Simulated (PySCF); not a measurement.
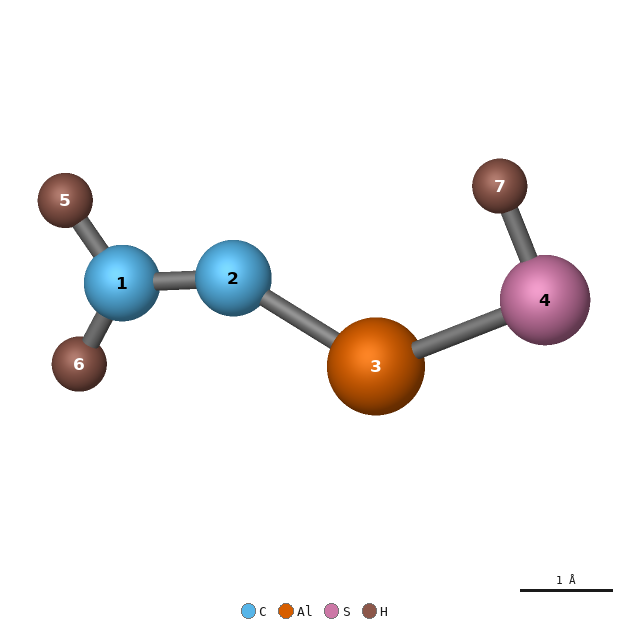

Atoms carry their numbers in the input. The computed structure is the end point of a PBE0-D4/def2-TZVP optimisation. No frequency run is at hand to confirm it as a minimum.

List the bonds and their lengths.

```json
{"bond": "C1–C2", "length (Å)": "1.311"}
{"bond": "C1–H5", "length (Å)": "1.093"}
{"bond": "C1–H6", "length (Å)": "1.089"}
{"bond": "C2–Al3", "length (Å)": "1.861"}
{"bond": "Al3–S4", "length (Å)": "2.190"}
{"bond": "S4–H7", "length (Å)": "1.345"}
```

Time and hardware: the PBE0-D4/def2-TZVP run behind this (7 atoms in its input) took 61 s on 2 threads of Intel Xeon at 2.6 GHz. The host was shared with other jobs.
